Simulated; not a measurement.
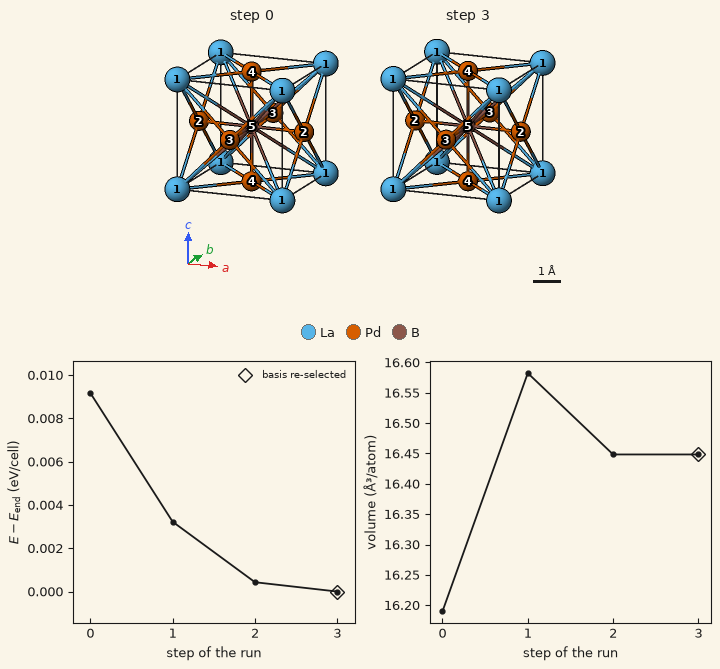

First and last geometry of a relaxation of a crystal of LaBPd$_{3}$ (a generated structure, set up in Pm-3m), with the history of the run. The picture is a ball-and-stick view of the cell of the calculation, seen slightly off an axis.

Level of theory: DFT PBEsol, scalar-relativistic, plane waves, PAW. (plane-wave cutoff 420 eV; k-point mesh 8 × 8 × 8; occupations gaussian; smearing width 0.05 eV; no spin polarisation; cell and atoms relaxed; force threshold 0.01 eV/Å; at most 50 steps)

**Did the run converge, and what did it change?**

It converged. Over 2 accepted moves (3 points after the start) the energy falls by 9.2 meV per cell of the calculation. All forces vanish by symmetry, so only the cell relaxes. Pressure: 2.34 GPa at the start and −0.03 GPa at the end. At 1 point the geometry stayed and the basis and grid were re-selected for the new cell (energy shift of 0.4 meV per cell of the calculation at most each time). The atoms keep their places relative to the cell (all moves are under 0.005 Å). The volume changes by +1.6 %, with a = b = c 4.326 → 4.349 Å (+0.5 %). Some distances before and after: La1–B5 3.746 → 3.766 Å, La1–Pd2 3.059 → 3.075 Å, Pd2–B5 2.163 → 2.174 Å. The space group stays Pm-3m (No. 221). The run took 4.6 s on 8 threads of Arm Neoverse V1, on a shared host, peak memory 0.56 GiB.
